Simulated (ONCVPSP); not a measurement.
# An ONCV potential for Cu, from input to tests

Task: generate the file, and judge it by its errors in other configurations, its logarithmic derivatives, its ghosts and its cutoff.

Program: ONCVPSP 4.0.1.1 (patched build). Reference atom: PBEsol, scalar-relativistic, spherical and spin-unpolarised. All values are calculated.

### 1 Settings

Typed settings, in words:

```json
{"element": "copper (Cu, Z = 29)", "type": "optimised norm-conserving Vanderbilt (ONCV)", "frozen core": "[Ne]", "valence charge": "19", "reference configuration": "3s2 3p6 3d10 4s1", "partial waves": "3s+4s: rc 1.15 bohr, ncon 4, nbas 8, qcut 11.3 1/bohr, 2 projectors; 3p: rc 0.70 bohr, ncon 4, nbas 7, qcut 11.5 1/bohr, 2 projectors, debl 1.8 Ha; 3d: rc 1.00 bohr, ncon 4, nbas 8, qcut 15.6 1/bohr, 1 projector; f scattering state at 0.4 Ha: rc 1.10 bohr, ncon 4, nbas 9, qcut 10.2 1/bohr, 3 projectors, debl 0.6 Ha", "local potential": "polynomial inside 0.50 bohr (lpopt 5, dvloc0 0 Ha)", "core correction": "Teter function, fcfact 5.5, rcfact 1.2"}
```

The nodes and maxima of the atom's own shells, from an earlier all-electron run, set the scale for the radii.

All-electron outer shells of the reference configuration (PBEsol, scalar-relativistic, ld1.x):

```tsv
shell	level (eV)	outermost node (bohr)	outermost maximum (bohr)
2p	-916.42	–	0.16
3s	-114.40	0.29	0.61
3p	-72.00	0.26	0.62
3d	-5.06	–	0.60
4s	-4.61	0.89	2.27
4p	-0.64	0.98	3.56
```

### 2 The generation run

Cu.dat reads:

```
# ATOM AND REFERENCE CONFIGURATION
# atsym  z   nc   nv     iexc    psfile
  Cu 29.00    3    4  -116133      upf
#
#   n    l    f
    1    0    2.00
    2    0    2.00
    2    1    6.00
    3    0    2.00
    3    1    6.00
    3    2   10.00
    4    0    1.00
#
# PSEUDOPOTENTIAL AND OPTIMIZATION
# lmax
    3
#
#   l,   rc,      ep,       ncon, nbas, qcut
    0    1.15    0.00    4    8   11.30
    1    0.70    0.00    4    7   11.50
    2    1.00    0.00    4    8   15.60
    3    1.10    0.40    4    9   10.20
#
# LOCAL POTENTIAL
# lloc, lpopt,  rc(5),   dvloc0
    4    5    0.50    0.00
#
# VANDERBILT-KLEINMAN-BYLANDER PROJECTORs
# l, nproj, debl
    0    2    3.30
    1    2    1.80
    2    1    3.00
    3    3    0.60
#
# MODEL CORE CHARGE
# icmod, fcfact, rcfact
    3    5.50    1.20
#
# LOG DERIVATIVE ANALYSIS
# epsh1, epsh2, depsh
   -6.00    5.00    0.04
#
# OUTPUT GRID
# rlmax, drl
    6.00    0.01
#
# TEST CONFIGURATIONS
# ncnf
    4
# nvcnf
#   n    l    f
    4
    3    0    2.00
    3    1    6.00
    3    2   10.00
    4    0    0.00
#
    4
    3    0    2.00
    3    1    6.00
    3    2    9.00
    4    0    0.00
#
    4
    3    0    2.00
    3    1    6.00
    3    2    8.00
    4    0    0.00
#
    4
    3    0    1.00
    3    1    6.00
    3    2   10.00
    4    0    1.00
#
```

The run is started by

```console
$ oncvpsp.x < Cu.dat > Cu.out
```

Output in Cu.out (without the consistency checks and plot data):

```text
ONCVPSP  (Optimized Norm-Conservinng Vanderbilt PSeudopotential)
scalar-relativistic version 4.0.1.1, modified

#   n    l    f        energy (Ha)
    1    0    2.00    -3.2497347E+02
    2    0    2.00    -3.9007500E+01
    2    1    6.00    -3.3677990E+01
    3    0    2.00    -4.2042910E+00
    3    1    6.00    -2.6459231E+00
    3    2   10.00    -1.8594224E-01
    4    0    1.00    -1.6936025E-01

Reference configufation results
  iterations    41
  all-electron total energy (Ha)   -1.65349048D+03

Begin loop to  construct optimized pseudo wave functions
and semi-local pseudopoentials for all angular momenta

Calculating optimized projector #   1

 for l=   0

    Fraction of norm inside rc  0.932277
    Optimizing pswf for qcut=  11.28 a_B^-1,  ecut=  63.65 Ha
    Residual kinetic energy error=  1.11D-06 Ha

    Energy error per electron        Cutoff
         Ha          eV             Ha
         0.01000     0.27211       32.41
         0.00100     0.02721       43.35
         0.00010     0.00272       51.27
         0.00001     0.00027       57.69

Calculating optimized projector #   2

 for l=   0

    Fraction of norm inside rc  0.027896
    Optimizing pswf for qcut=  11.28 a_B^-1,  ecut=  63.65 Ha
    Residual kinetic energy error=  5.89D-07 Ha

    Energy error per electron        Cutoff
         Ha          eV             Ha
         0.01000     0.27211        9.90
         0.00100     0.02721       34.97
         0.00010     0.00272       46.60
         0.00001     0.00027       55.20

WARNING wellstate: negative energy specified for n= 4 l=  1
WARNING scattering state with energy  0.25000000
WARNING will be used for the first projector

   Wellstate for l =  1  n =  4
     eigenvalue =   0.2500
     asymptotic potential =   0.7500
     half-point radius =  3.6416

Calculating optimized projector #   1

 for l=   1

    Fraction of norm inside rc  0.487112
    Optimizing pswf for qcut=  11.48 a_B^-1,  ecut=  65.91 Ha
    Residual kinetic energy error=  2.76D-03 Ha

    Energy error per electron        Cutoff
         Ha          eV             Ha
         0.01000     0.27211       34.25
         0.00100     0.02721      130.76
         0.00010     0.00272      277.63
         0.00001     0.00027      322.97

Calculating optimized projector #   2

 for l=   1

    Fraction of norm inside rc  0.027680
    Optimizing pswf for qcut=  11.48 a_B^-1,  ecut=  65.91 Ha
    Residual kinetic energy error=  2.06D-04 Ha

    Energy error per electron        Cutoff
         Ha          eV             Ha
         0.01000     0.27211       24.42
         0.00100     0.02721       34.49
         0.00010     0.00272       82.50
         0.00001     0.00027      366.87

Calculating optimized projector #   1

 for l=   2

    Fraction of norm inside rc  0.596907
    Optimizing pswf for qcut=  15.62 a_B^-1,  ecut= 122.00 Ha
    Residual kinetic energy error=  1.76D-05 Ha

    Energy error per electron        Cutoff
         Ha          eV             Ha
         0.01000     0.27211       80.08
         0.00100     0.02721       95.29
         0.00010     0.00272      107.94
         0.00001     0.00027      274.23

   Wellstate for l =  3  n =  4
     eigenvalue =   0.4000
     asymptotic potential =   0.9000
     half-point radius =  8.4772

   Wellstate for l =  3  n =  5
     eigenvalue =   1.0000
     asymptotic potential =   1.5000
     half-point radius =  6.7299

   Wellstate for l =  3  n =  6
     eigenvalue =   1.6000
     asymptotic potential =   2.1000
     half-point radius =  6.5477

Calculating optimized projector #   1

 for l=   3

    Fraction of norm inside rc  0.000057
    Optimizing pswf for qcut=  10.21 a_B^-1,  ecut=  52.12 Ha
    Residual kinetic energy error=  2.80D-08 Ha

    Energy error per electron        Cutoff
         Ha          eV             Ha
         0.01000     0.27211        0.94
         0.00100     0.02721        1.87
         0.00010     0.00272        5.92
         0.00001     0.00027       17.52

Calculating optimized projector #   2

 for l=   3

    Fraction of norm inside rc  0.000953
    Optimizing pswf for qcut=  10.21 a_B^-1,  ecut=  52.12 Ha
    Residual kinetic energy error=  5.53D-07 Ha

    Energy error per electron        Cutoff
         Ha          eV             Ha
         0.01000     0.27211        2.81
         0.00100     0.02721        8.76
         0.00010     0.00272       22.44
         0.00001     0.00027       37.42

Calculating optimized projector #   3

 for l=   3

    Fraction of norm inside rc  0.003295
    Optimizing pswf for qcut=  10.21 a_B^-1,  ecut=  52.12 Ha
    Residual kinetic energy error=  2.64D-06 Ha

    Energy error per electron        Cutoff
         Ha          eV             Ha
         0.01000     0.27211        5.62
         0.00100     0.02721       16.68
         0.00010     0.00272       32.47
         0.00001     0.00027       45.67

Construct Vanderbilt / Kleinmman-Bylander projectors

B matrix Hermiticity error, ll=   0
   1   2    4.2554E-04

  Orthonormal projector coefficients  3.3622E+01  3.3919E+00

B matrix Hermiticity error, ll=   1
   1   2    3.5083E-04

  Orthonormal projector coefficients  2.6518E+01  8.5338E+00

B matrix Hermiticity error, ll=   3
   1   2    2.6583E-08
   1   3   -1.0693E-07
   2   3    2.3602E-07

  Orthonormal projector coefficients -2.4902E+02 -2.5003E+01 -1.1737E+01

Model core correction analysis
  based on d2Exc/dn_idn_j

d2excae - all-electron derivatives

   -4.240909D-02   -3.944669D-02   -2.751166D-02   -1.532318D-03
   -3.944685D-02   -3.792420D-02   -2.718616D-02   -1.868360D-03
   -2.751200D-02   -2.718637D-02   -2.463616D-02   -7.531538D-03
   -1.532249D-03   -1.868159D-03   -7.528075D-03   -3.748604D-02

d2excps - pseudofunction derivatives with no core correction

   -4.779957D-02   -4.093917D-02   -3.037650D-02   -1.887646D-03
   -4.093986D-02   -3.932016D-02   -3.025494D-02   -1.942030D-03
   -3.037705D-02   -3.025513D-02   -2.634257D-02   -7.626651D-03
   -1.887633D-03   -1.941828D-03   -7.623190D-03   -3.750396D-02

rms 2nd derivative error    2.149228E-03

rmatch, rhocmatch    0.3500   79.4641

Teter function model core charge with specified parameters

d2excps - pseudofunction derivatives with core correction

   -4.017706D-02   -3.852478D-02   -2.922250D-02   -1.493586D-03
   -3.852479D-02   -3.805959D-02   -2.949649D-02   -1.818344D-03
   -2.922269D-02   -2.949667D-02   -2.582642D-02   -7.568603D-03
   -1.493506D-03   -1.818138D-03   -7.565142D-03   -3.748364D-02

rms 2nd derivative error    1.241381E-03

Pseudoatom total energy -196.165438

Diagnostic tests using Vanderbilt-Kleinman-Bylander pseudopotentials
  1 or more projectors used as specified by nproj input data

   l    rcore       rmatch      e in        delta e   norm test  slope test

   0   1.1508592   1.1858018  -4.2042910   0.0000045   1.0002258   1.0002136
   0   1.1508592   1.1858018  -0.1693602   0.0000062   1.0000586   1.0000490

   1   0.7004704   0.7217382  -2.6459231  -0.0000897   1.0002257   1.0003518
   1   0.7004704   0.7217382   0.2500000   0.0000684   1.0005604   1.0005604

   2   1.0029254   1.0333764  -0.1859422   0.0000008   1.0000021   1.0000085

   3   1.1036626   1.1371722   0.4000000   0.0000822   1.0000801   1.0000801
   3   1.1036626   1.1371722   1.0000000   0.0000974   1.0000951   1.0000951
   3   1.1036626   1.1371722   1.6000000   0.0001141   1.0001124   1.0001124

 Testing for bound ghosts
   n   l    E NL Schr. Eq   E Basis Diag.   E Cutoff

   1   0       -4.204287       -4.204280    199.23
   2   0       -0.169354        0.075564    199.23

   2   1       -2.646013       -2.627871    451.15

   3   2       -0.185941       -0.161014    256.30

       3                      -17.139399    497.42  WARNING - GHOST(-)

 Testing for highly-localized positive-energy ghosts
       l    <radius>/rc     E Basis Diag.   E Cutoff

       0        0.537909       11.053216    199.23  WARNING - GHOST(+)

Test configuration 0

   n   l     f        eae           eps        diff
   1   0  2.0000 -324.97347039
   2   0  2.0000  -39.00749990
   2   1  6.0000  -33.67798976
   3   0  2.0000   -4.20429104   -4.20428656    4.48D-06
   3   1  6.0000   -2.64592314   -2.64601289   -8.97D-05
   3   2 10.0000   -0.18594224   -0.18594148    7.62D-07
   4   0  1.0000   -0.16936025   -0.16935402    6.23D-06

    Total energies and differences
      AE_ref= -1.65349048D+03  AE_tst= -1.65349048D+03  dif=  0.00D+00
      PS_ref= -1.96165438D+02  PS_tst= -1.96165438D+02  dif= -1.14D-13
      PSP excitation error=  1.14D-13

Test configuration 1

   n   l     f        eae           eps        diff
   1   0  2.0000 -325.28907822
   2   0  2.0000  -39.31314948
   2   1  6.0000  -33.98450218
   3   0  2.0000   -4.51954537   -4.51898620    5.59D-04
   3   1  6.0000   -2.96243084   -2.96207998    3.51D-04
   3   2 10.0000   -0.50135177   -0.50133586    1.59D-05

    Total energies and differences
      AE_ref= -1.65349048D+03  AE_tst= -1.65319260D+03  dif=  2.98D-01
      PS_ref= -1.96165438D+02  PS_tst= -1.95867624D+02  dif=  2.98D-01
      PSP excitation error=  6.34D-05

Test configuration 2

   n   l     f        eae           eps        diff
   1   0  2.0000 -325.91458699
   2   0  2.0000  -39.95090070
   2   1  6.0000  -34.62084051
   3   0  2.0000   -5.14282741   -5.14333197   -5.05D-04
   3   1  6.0000   -3.58067272   -3.58115183   -4.79D-04
   3   2  9.0000   -1.08797326   -1.08820584   -2.33D-04

    Total energies and differences
      AE_ref= -1.65349048D+03  AE_tst= -1.65240935D+03  dif=  1.08D+00
      PS_ref= -1.96165438D+02  PS_tst= -1.95084209D+02  dif=  1.08D+00
      PSP excitation error= -9.57D-05

Test configuration 3

psatom: WARNING lschvkbb convergence error n,l,iter=   3   2   3
ea(ii),et,emin,emax -1.859415E-01 -2.045356E-01 -2.045356E-01 -2.045356E-01
run_config: WARNING for fully non-local PS atom, stg. 1
 WARNING no output for configuration 4

Test configuration 4

   n   l     f        eae           eps        diff
   1   0  2.0000 -325.71601142
   2   0  2.0000  -39.63361804
   2   1  6.0000  -34.31394406
   3   0  1.0000   -4.79119894   -4.79647500   -5.28D-03
   3   1  6.0000   -3.22747311   -3.22753059   -5.75D-05
   3   2 10.0000   -0.72960754   -0.73106363   -1.46D-03
   4   0  1.0000   -0.50233903   -0.50200152    3.38D-04

    Total energies and differences
      AE_ref= -1.65349048D+03  AE_tst= -1.64900899D+03  dif=  4.48D+00
      PS_ref= -1.96165438D+02  PS_tst= -1.91680647D+02  dif=  4.48D+00
      PSP excitation error= -3.31D-03
```

Run time: 8.8 s. Hardware: 1 thread of Neoverse-N1, shared host.

The projector energies used in the p channel were -2.646, 0.250 Ha; the program set a typed value aside.

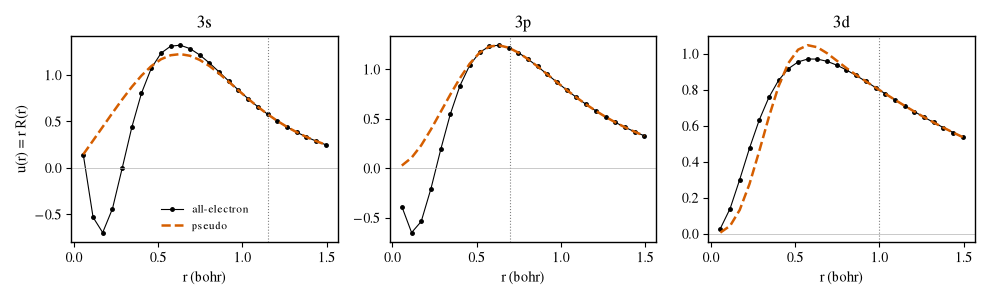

Bound waves of the atom and their pseudo partners (3s, 3p, 3d), with the matching radii dotted. The curves join 26 sampled radii, too few to resolve the innermost nodes.

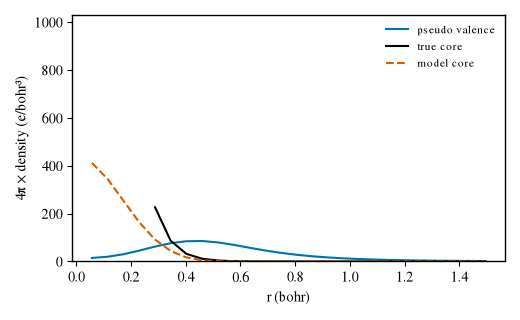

Valence density, true core and model core. The true core is left out near the nucleus, where the program caps it.

### 3 The configuration tests of the same run

1 test gave no usable energy difference (3s2 3p6 3d8 4s0).

The tests as a table, with energies relative to 3s2 3p6 3d10 4s1.

| valence configuration | charge | ΔE all-electron (eV) | error AE − PS (meV) |
| --- | --- | --- | --- |
| 3s2 3p6 3d10 4s0 | +1 | 8.106 | +1.7 |
| 3s2 3p6 3d9 4s0 | +2 | 29.419 | -2.6 |
| 3s1 3p6 3d10 4s1 | +1 | 121.947 | -90 |

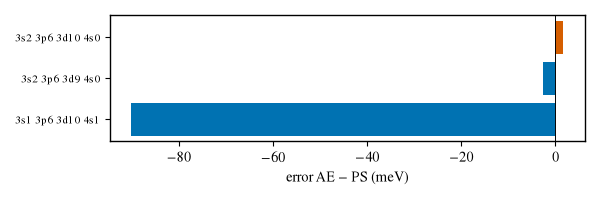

Error of the potential in each test configuration.

### 4 Scattering by logarithmic derivatives

Taken from the files of the generation run. The phase is arctan(r·R′/R) of the radial function R, unwrapped, with energies in Ha. A pole is an energy at which the radial function vanishes at the test radius. The pseudo phase is shifted by a multiple of π to meet the all-electron one at the reference energy. Levels narrower than the energy grid can be missing from the poles. The last column is the largest difference on the grid between −0.5 and +0.5 Ha.

| channel | radius (bohr) | reference (Ha) | poles AE | poles PS | window around the reference with phases within 0.05 rad (Ha) | largest difference near zero (rad) |
| --- | --- | --- | --- | --- | --- | --- |
| s | 1.16 | -0.17 | -3.29 | -3.29 | the whole range | 0.000 |
| p | 0.71 | -2.65 | none | none | the whole range | 0.000 |
| d | 1.01 | -0.19 | 1.93 | 1.98 | below 4.8 | 0.001 |
| f | 1.12 | 0.40 | none | none | the whole range | 0.000 |

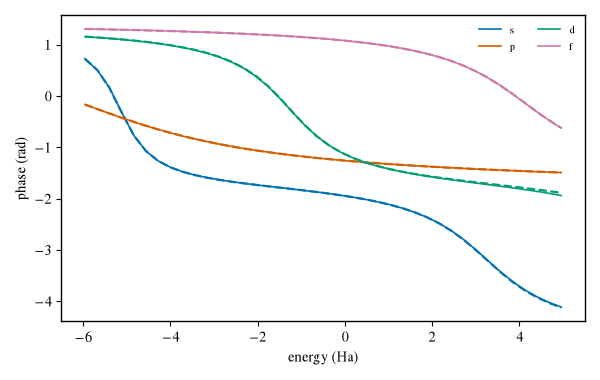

All-electron (solid) and pseudo (dashed) phases against energy.

### 5 Plane-wave cutoff and ghosts

From the same output: the cutoffs (Ha) at which the residual kinetic energy of the hardest occupied pseudo-wave falls to 1 and 0.1 mHa per electron are 131 Ha and 278 Ha.

The program's own ghost test: GHOST(-) flagged for f at -466.4 eV; GHOST(+) flagged for s at 300.8 eV.

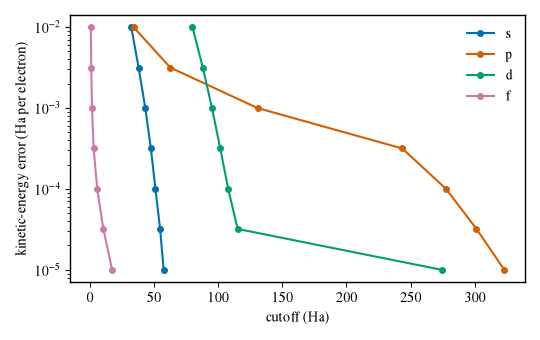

Convergence profile of the first projector's wave in each channel.

### 6 Results

```
                                                quantity                                            value
  cutoffs for 1 and 0.1 mHa per electron, occupied waves                                131 Ha and 278 Ha
                                            bound ghosts                                  f at -466.39 eV
                                          GHOST(+) flags                                      s at 301 eV
                            largest test error (AE − PS)  -90 meV, for 3s1 3p6 3d10 4s1 (1 test unsolved)
largest phase difference near zero energy, channels read                                        0.001 rad
 rms error of d²Exc/dn², without and with the model core                                2.15 and 1.24 mHa
                 projector energies reset by the program                              p: -2.646, 0.250 Ha
```

**Reading.** It has a bound ghost (f), a state that the atom doesn't have, and that rules the file out. The worst unpolarised test, 3s1 3p6 3d10 4s1, is off by 90 meV on 121.9 eV; by total energies transferability rates as fair where solved. That test lies far up in energy; among those under 40 eV, nearer to bonding, the largest error is 2.6 meV. Of the tests 1 gave no usable energy difference, which is a warning in itself. It counts as very hard, with 131 Ha needed at the looser tolerance. At the looser tolerance the 3p wave is the slowest; 3d needs 95 Ha. Near zero energy the phases of the channels with partial waves agree within 0.001 rad. The program also flags highly localised states, GHOST(+) (s).
